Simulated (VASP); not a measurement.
## Geometry relaxation of BN (part 1 of 2)

- system: BN (F-43m, 2 atoms in the cell)
- method: Kohn-Sham DFT of a periodic cell, PBEsol, VASP PAW PBE potentials, recommended, no spin polarisation (VASP 6.6.1)

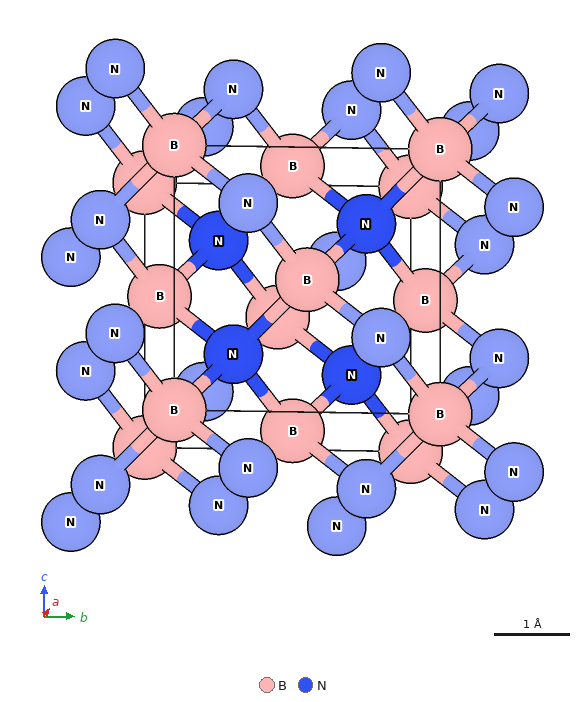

The structure as given in the input (ball-and-stick view of the cell 4 times as large as that of the calculation, set on its symmetry axes, seen at an oblique angle; neighbours outside the cell are drawn fainter).

## INCAR
```
PREC = Accurate ; ENCUT = 600
EDIFF = 1E-7 ; ISMEAR = -1
SIGMA = 0.05 ; LREAL = F
LASPH = T ; NELM = 80
ALGO = Normal ; ISIF = 3
LWAVE = F ; LCHARG = F
GGA = PS ; IBRION = 2
NSW = 40 ; EDIFFG = -0.01
PSTRESS = 0
```

## KPOINTS
```
Automatic mesh
0
Gamma
  16 16 16
```

## POSCAR
```
BN
1.0
    0.0000000000      1.8075000000      1.8075000000
    1.8075000000      0.0000000000      1.8075000000
    1.8075000000      1.8075000000      0.0000000000
B N
1 1
Direct
    0.0000000000      0.0000000000      0.0000000000
    0.2500000000      0.2500000000      0.2500000000
```

Run on 1 thread of Intel Xeon @ 2.50GHz (Skylake/Cascade Lake), 176 GiB of memory available, shared host.

Command:
```bash
cat potpaw_PBE.64/B/POTCAR potpaw_PBE.64/N/POTCAR > POTCAR
mpirun -np 1 vasp_std > vasp.out
```

## OSZICAR
```
N       E                     dE             d eps       ncg     rms          rms(c)
DAV:   1     0.125256165153E+02    0.12526E+02   -0.57321E+03  2424   0.112E+03
DAV:   2    -0.190292991822E+02   -0.31555E+02   -0.30468E+02  3184   0.204E+02
DAV:   3    -0.192954483925E+02   -0.26615E+00   -0.26615E+00  2736   0.217E+01
DAV:   4    -0.192957213678E+02   -0.27298E-03   -0.27298E-03  3192   0.621E-01
DAV:   5    -0.192957214564E+02   -0.88644E-07   -0.88639E-07  2624   0.871E-03    0.653E+00
DAV:   6    -0.184556603819E+02    0.84006E+00   -0.31495E+00  3160   0.135E+01    0.325E+00
DAV:   7    -0.183710158788E+02    0.84645E-01   -0.94919E-02  3040   0.292E+00    0.185E+00
DAV:   8    -0.183503055065E+02    0.20710E-01   -0.41099E-02  2632   0.169E+00    0.177E-01
DAV:   9    -0.183503213339E+02   -0.15827E-04   -0.41217E-04  2352   0.236E-01    0.737E-02
DAV:  10    -0.183503379217E+02   -0.16588E-04   -0.73859E-05  3376   0.938E-02    0.133E-02
DAV:  11    -0.183503395148E+02   -0.15931E-05   -0.30775E-06  2640   0.164E-02    0.510E-03
DAV:  12    -0.183503395405E+02   -0.25745E-07   -0.80761E-07  2760   0.759E-03
   1 F= -.18350340E+02 E0= -.18350340E+02  d E =-.183503E+02
       N       E                     dE             d eps       ncg     rms          rms(c)
DAV:   1    -0.183536115162E+02   -0.32720E-02   -0.10486E-01  2496   0.337E+00    0.418E-01
DAV:   2    -0.183504778058E+02    0.31337E-02   -0.14365E-02  2824   0.972E-01    0.113E-01
DAV:   3    -0.183503274906E+02    0.15032E-03   -0.39240E-04  2672   0.206E-01    0.454E-02
DAV:   4    -0.183502822301E+02    0.45260E-04   -0.64051E-05  2776   0.724E-02    0.131E-02
DAV:   5    -0.183502817993E+02    0.43081E-06   -0.19745E-06  2904   0.129E-02    0.775E-03
DAV:   6    -0.183502820438E+02   -0.24446E-06   -0.90191E-08  1544   0.429E-03    0.242E-04
DAV:   7    -0.183502820208E+02    0.22939E-07   -0.57132E-09  1160   0.889E-04
   2 F= -.18350282E+02 E0= -.18350282E+02  d E =0.575197E-04
       N       E                     dE             d eps       ncg     rms          rms(c)
DAV:   1    -0.183518841397E+02   -0.16021E-02   -0.27045E-02  2488   0.170E+00    0.212E-01
DAV:   2    -0.183510697320E+02    0.81441E-03   -0.37619E-03  2840   0.496E-01    0.570E-02
DAV:   3    -0.183510311545E+02    0.38577E-04   -0.98846E-05  2672   0.104E-01    0.230E-02
DAV:   4    -0.183510187050E+02    0.12449E-04   -0.16772E-05  2752   0.369E-02    0.654E-03
DAV:   5    -0.183510183584E+02    0.34668E-06   -0.51088E-07  2848   0.652E-03    0.390E-03
DAV:   6    -0.183510182042E+02    0.15417E-06   -0.23472E-08  1160   0.221E-03    0.133E-04
DAV:   7    -0.183510182159E+02   -0.11737E-07   -0.19174E-09  1160   0.543E-04
   3 F= -.18351018E+02 E0= -.18351018E+02  d E =-.678675E-03
```

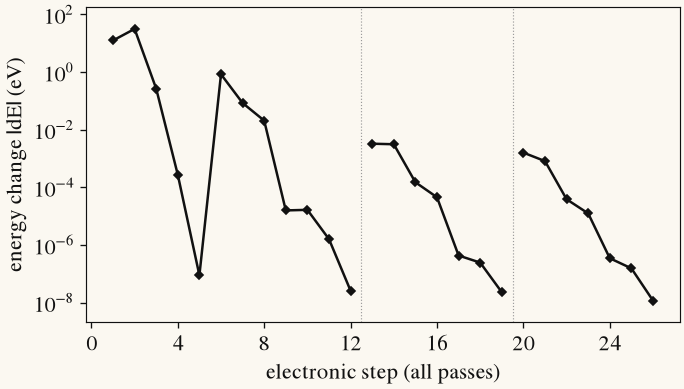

Convergence of the self-consistent field: energy change |dE| against the electronic step. Each stretch between dotted lines is the SCF of one geometry step of a relaxation. The 3 ionic steps take 7 to 12 electronic steps each. The density is held fixed in the first few steps, and dE rises again when its update begins.

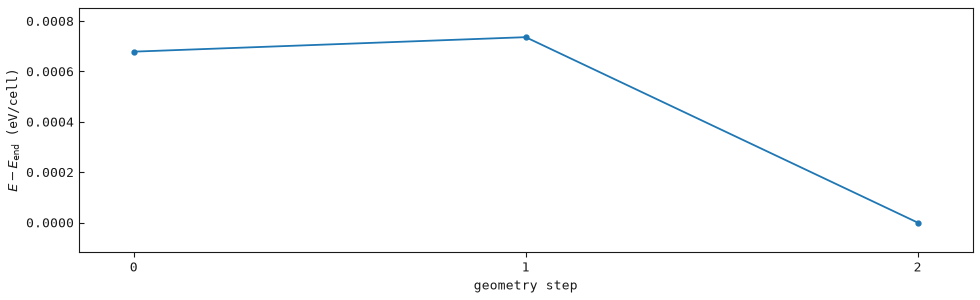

Progress of the relaxation, step by step (steps are counted from 0). No atom moves by more than 0.005 Å relative to the cell. The energy falls by 0.7 meV per cell of the calculation in 2 geometry steps. All forces vanish by symmetry, so only the cell relaxes.

## Parts of OUTCAR
```
PREC = Accurate
   ENCUT = 600
   EDIFF = 1E-7
   ISMEAR = -1
   LREAL = F
   LASPH = T
   NELM = 80
   ISIF = 3
   GGA = PS
   IBRION = 2
   NSW = 40
   EDIFFG = -0.01
   PSTRESS = 0

 ion  position               nearest neighbor table
   1  0.000  0.000  0.000-   2 1.57   2 1.57   2 1.57   2 1.57
   2  0.250  0.250  0.250-   1 1.57   1 1.57   1 1.57   1 1.57

  LATTYP: Found a face centered cubic cell.
 ALAT       =     3.6150000000

  Lattice vectors:

 A1 = (   0.0000000000,   1.8075000000,   1.8075000000)
 A2 = (   1.8075000000,   0.0000000000,   1.8075000000)
 A3 = (   1.8075000000,   1.8075000000,   0.0000000000)

Analysis of symmetry for initial positions (statically):
=====================================================================
 Subroutine PRICEL returns:
 Original cell was already a primitive cell.

 Routine SETGRP: Setting up the symmetry group for a
 face centered cubic supercell.

 Subroutine GETGRP returns: Found 24 space group operations
 (whereof 24 operations were pure point group operations)
 out of a pool of 48 trial point group operations.

The static configuration has the point symmetry T_d .

Analysis of symmetry for dynamics (positions and initial velocities):
=====================================================================
 Subroutine PRICEL returns:
 Original cell was already a primitive cell.

 Routine SETGRP: Setting up the symmetry group for a
 face centered cubic supercell.

 Subroutine GETGRP returns: Found 24 space group operations
 (whereof 24 operations were pure point group operations)
 out of a pool of 48 trial point group operations.

The dynamic configuration has the point symmetry T_d .

 Subroutine INISYM returns: Found 24 space group operations
 (whereof 24 operations are pure point group operations),
 and found     1 'primitive' translations

----------------------------------------------------------------------------------------

                                     Primitive cell

  volume of cell :      11.8104

  direct lattice vectors                    reciprocal lattice vectors
     0.000000000  1.807500000  1.807500000    -0.276625173  0.276625173  0.276625173
     1.807500000  0.000000000  1.807500000     0.276625173 -0.276625173  0.276625173
     1.807500000  1.807500000  0.000000000     0.276625173  0.276625173 -0.276625173

  length of vectors
     2.556191014  2.556191014  2.556191014     0.479128854  0.479128854  0.479128854

  position of ions in fractional coordinates (direct lattice)
     0.000000000  0.000000000  0.000000000
     0.250000000  0.250000000  0.250000000

  ion indices of the primitive-cell ions
   primitive index   ion index
                 1           1
                 2           2

----------------------------------------------------------------------------------------

 KPOINTS: Automatic mesh

Automatic generation of k-mesh.
 Grid dimensions read from file:
 generate k-points for:   16   16   16

 Generating k-lattice:

  Cartesian coordinates                     Fractional coordinates (reciprocal lattice)
    -0.017289073  0.017289073  0.017289073     0.062500000  0.000000000  0.000000000
     0.017289073 -0.017289073  0.017289073     0.000000000  0.062500000  0.000000000
     0.017289073  0.017289073 -0.017289073     0.000000000  0.000000000  0.062500000

  Length of vectors
     0.029945553  0.029945553  0.029945553

  Shift w.r.t. Gamma in fractional coordinates (k-lattice)
     0.000000000  0.000000000  0.000000000

 Subroutine IBZKPT returns following result:
 ===========================================

 Found    145 irreducible k-points:

 Following reciprocal coordinates:
            Coordinates               Weight
  0.000000  0.000000  0.000000      1.000000
  0.062500  0.000000  0.000000      8.000000
  0.125000  0.000000  0.000000      8.000000
  0.187500  0.000000  0.000000      8.000000
  0.250000  0.000000  0.000000      8.000000
  0.312500  0.000000  0.000000      8.000000
  0.375000  0.000000  0.000000      8.000000
  0.437500  0.000000  0.000000      8.000000
  0.500000  0.000000  0.000000      4.000000
  0.062500  0.062500  0.000000      6.000000
  0.125000  0.062500  0.000000     24.000000
  0.187500  0.062500  0.000000     24.000000
  0.250000  0.062500  0.000000     24.000000
  0.312500  0.062500  0.000000     24.000000
  0.375000  0.062500  0.000000     24.000000
  0.437500  0.062500  0.000000     24.000000
  0.500000  0.062500  0.000000     24.000000
 -0.437500  0.062500  0.000000     24.000000
 -0.375000  0.062500  0.000000     24.000000
 -0.312500  0.062500  0.000000     24.000000
 -0.250000  0.062500  0.000000     24.000000
 -0.187500  0.062500  0.000000     24.000000
 -0.125000  0.062500  0.000000     24.000000
 -0.062500  0.062500  0.000000     12.000000
 [... further k-points ...]
   k-points           NKPTS =    145   k-points in BZ     NKDIM =    145   number of bands    NBANDS=      8
   number of dos      NEDOS =    301   number of ions     NIONS =      2
   total plane-waves  NPLWV =   8000
   dimension x,y,z NGX =    20 NGY =   20 NGZ =   20
   dimension x,y,z NGXF=    40 NGYF=   40 NGZF=   40
   ions per type =               1   1
   NGX,Y,Z   is equivalent  to a cutoff of  13.01, 13.01, 13.01 a.u.
   NGXF,Y,Z  is equivalent  to a cutoff of  26.01, 26.01, 26.01 a.u.
 SYSTEM =  unknown system
   PREC   = accura    normal or accurate (medium, high low for compatibility)
   ISTART =      0    job   : 0-new  1-cont  2-samecut
   ICHARG =      2    charge: 1-file 2-atom 10-const
   ISPIN  =      1    spin polarized calculation?
   LNONCOLLINEAR =      F non collinear calculations
   LSORBIT =      F    spin-orbit coupling
   LASPH  =      T    aspherical Exc in radial PAW
   ENCUT  =  600.0 eV  44.10 Ry    6.64 a.u.   5.11  5.11  5.11*2*pi/ulx,y,z
   NELM   =     80;   NELMIN=  2; NELMDL= -5     # of ELM steps
   EDIFF  = 0.1E-06   stopping-criterion for ELM
   LREAL  =      F    real-space projection
   EDIFFG = -.1E-01   stopping-criterion for IOM
   NSW    =     40    number of steps for IOM
   IBRION =      2    ionic relax: 0-MD 1-quasi-New 2-CG
   NFREE  =      1    steps in history (QN), initial steepest desc. (CG)
   ISIF   =      3    stress and relaxation
   ISYM   =      2    0-nonsym 1-usesym 2-fastsym
   POTIM  = 0.5000    time-step for ionic-motion
   TEBEG  =    0.0;   TEEND  =   0.0 temperature during run
   PSTRESS=    0.0 pullay stress
   NELECT =       8.0000    total number of electrons
   NUPDOWN=      -1.0000    fix difference up-down
   EMIN   =  10.00;   EMAX   =-10.00  energy-range for DOS
   EFERMI =   0.00;   METHOD = LEGACY
   ISMEAR =    -1;   SIGMA  =   0.05  broadening in eV -4-tet -1-fermi 0-gaus
   EFERMI_NEDOS =   21; number of points for ismear=-14 and -15
   IALGO  =     38    algorithm
   IMIX   =      4    mixing-type and parameters
     AMIX     =   0.40;   BMIX     =  1.00
     AMIX_MAG =   1.60;   BMIX_MAG =  1.00
  volume/ion in A,a.u.               =       5.91        39.85
  Fermi-wavevector in a.u.,A,eV,Ry     =   1.437749  2.716952 28.124920  2.067123
  Thomas-Fermi vector in A             =   2.556793
   LORBIT       =      0    0 simple, 1 ext, 2 COOP (PROOUT), +10 PAW based schemes
   GGA     = PS    functional components
   LHFCALC =     F    Hartree Fock is set to
   AEXX    =    0.0000 exact exchange contribution
   IVDW    =     0    specifies the selected vdW correction
   LEPSILON=     F    determine dielectric tensor
```
